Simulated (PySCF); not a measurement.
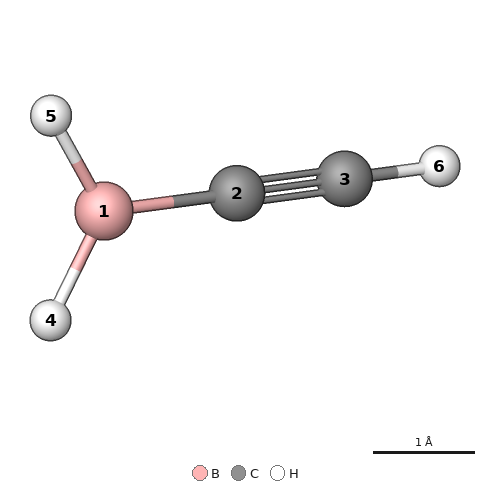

Numbered structure. The geometry was computed by an optimisation with PBE0-D3(BJ)/def2-SVP. No frequency run is at hand to confirm it as a minimum.

> Describe the coordination of atom 3.

C3 has 2 neighbours (C2 at 1.22, H6 at 1.08 Å); the arrangement is linear.

> How are the neighbours of atom 2 arranged?

C2 has 2 neighbours (B1 at 1.51, C3 at 1.22 Å); the arrangement is linear.

> Describe the coordination of atom 1.

B1 has 3 neighbours (C2 at 1.51, H4 at 1.21, H5 at 1.21 Å); the arrangement is trigonal planar.

The PBE0-D3(BJ)/def2-SVP geometry optimisation behind this (6 atoms in its input) took 3.6 s of wall time on one thread (processor not recorded).
